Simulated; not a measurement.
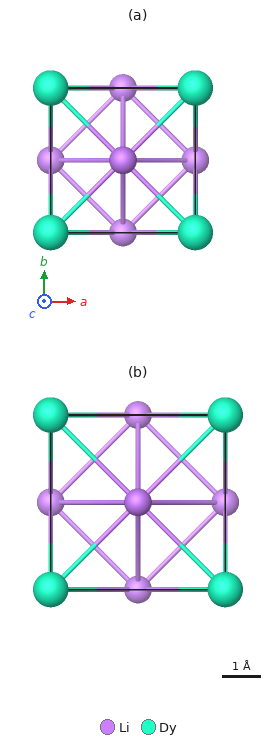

The structure of solid Li3Dy (a generated structure, set up in Pm-3m) (coarse preliminary run) before (top) and after (bottom) a relaxation, at one scale.

The picture is a ball-and-stick view of the cell of the calculation, seen along the c axis.

Method: DFT PBE, scalar-relativistic, plane waves, PAW; 4f electrons in the core of a trivalent norm-conserving potential. Settings: plane-wave cutoff 630 eV; k-point mesh 4 × 4 × 4; occupations gaussian; smearing width 0.1 eV; no spin polarisation; cell and atoms relaxed; force threshold 0.04 eV/Å; at most 70 steps.

Question: Describe what moved and what it gained.

Answer: The atoms keep their places relative to the cell (all moves are under 0.005 Å). The drawn cell changes as follows: a = b = c 3.809 → 4.599 Å (+20.7 %); the volume changes by +76.0 %. Among the contacts that change: Dy–Li 2.693 → 3.252 Å, Li–Li 2.693 → 3.252 Å. The space group stays Pm-3m (No. 221). After 6 accepted moves (8 points after the start) the energy has fallen by 595 meV per atom. All forces vanish by symmetry, so only the cell relaxes. The pressure goes from 26.61 to 0.02 GPa. The SCF was repeated twice at an unchanged geometry on a basis and grid sized afresh for the cell, which shifted the energy by 40.6 meV per atom at most.

Limits of the set-up: the k-point mesh is coarse for a cell with partly filled bands.

Time and hardware: the PBE cell relaxation behind this (4 atoms in its input) needed 14 s of wall time on one thread of Intel Xeon at 2.7 GHz, with a peak memory of 0.37 GiB. The command was `dft run input.yaml --threads 1 --pin off --max-ram 2560MiB --backend cpu --events-out ev --progress --plain --runs-dir out`. The host was shared with other jobs. The program was a development build.
